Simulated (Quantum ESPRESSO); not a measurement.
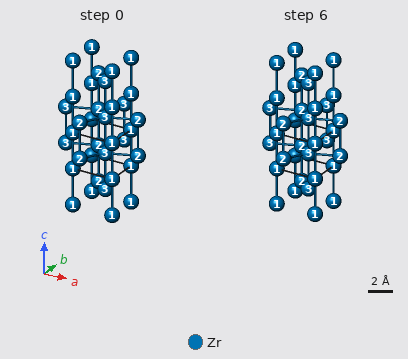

The structure of a crystal of Zr (a generated structure, set up in P6/mmm) before (left) and after (right) a relaxation, at one scale.

The picture is a ball-and-stick view of the cell of the calculation, repeated 1 × 1 × 2 with one cell outlined, seen slightly off an axis.

The run lets cell and atoms move.

Computed with Kohn-Sham DFT of a periodic cell, LDA, GBRV 1.5 LDA in Quantum ESPRESSO.

The input:
```
&CONTROL
  calculation = 'vc-relax'
  prefix = 'pwscf'
  outdir = './tmp'
  pseudo_dir = './pseudo'
  tprnfor = .true.
  tstress = .true.
  disk_io = 'low'
  nstep = 40
  forc_conv_thr = 0.0004
  etot_conv_thr = 1d-05
/
&SYSTEM
  ibrav = 0
  nat = 3
  ntyp = 1
  ecutwfc = 45
  ecutrho = 360
  nbnd = 26
  occupations = 'smearing'
  smearing = 'gaussian'
  degauss = 0.00734986
/
&ELECTRONS
  conv_thr = 6d-10
  electron_maxstep = 120
  mixing_beta = 0.5
/
&IONS
  ion_dynamics = 'bfgs'
/
&CELL
  cell_dynamics = 'bfgs'
  press = 20
  press_conv_thr = 0.3
/
ATOMIC_SPECIES
Zr    91.2240 zr_lda_v1.uspp.F.UPF
CELL_PARAMETERS angstrom
   5.0330000000    0.0000000000    0.0000000000
  -2.5165000000    4.3587058572    0.0000000000
   0.0000000000    0.0000000000    3.1320000000
ATOMIC_POSITIONS crystal
Zr     0.0000000000    0.0000000000    0.0000000000
Zr     0.3333333333    0.6666666667    0.5000000000
Zr     0.6666666667    0.3333333333    0.5000000000
K_POINTS automatic
14 14 19 0 0 0
```

Run as
```bash
OMP_NUM_THREADS=1 pw.x -in pw.in > pw.out
```

### Describe what moved and what it gained.

No atom moves by more than 0.005 Å relative to the cell. The volume changes by −7.5 %, with a = b 5.033 → 4.893 Å (−2.8 %), c 3.132 → 3.065 Å (−2.2 %). Some distances before and after: Zr1–Zr2 3.301 → 3.214 Å, Zr2–Zr3 2.906 → 2.825 Å, Zr1–Zr1 3.132 → 3.065 Å. The space group stays P6/mmm (No. 191). The energy falls by 23.0 meV per atom in 6 geometry steps. With the target pressure of 2 GPa, the enthalpy E + pV changes by −44.5 meV per atom. All forces vanish by symmetry, so only the cell relaxes. Pressure: −5.82 GPa at the start and 2.00 GPa at the end. Cost: 14 min on 1 thread of Intel(R) Xeon(R) 6975P-C (Granite Rapids), on a shared host, peak memory 0.44 GiB.

Quantum ESPRESSO was version 7.5.
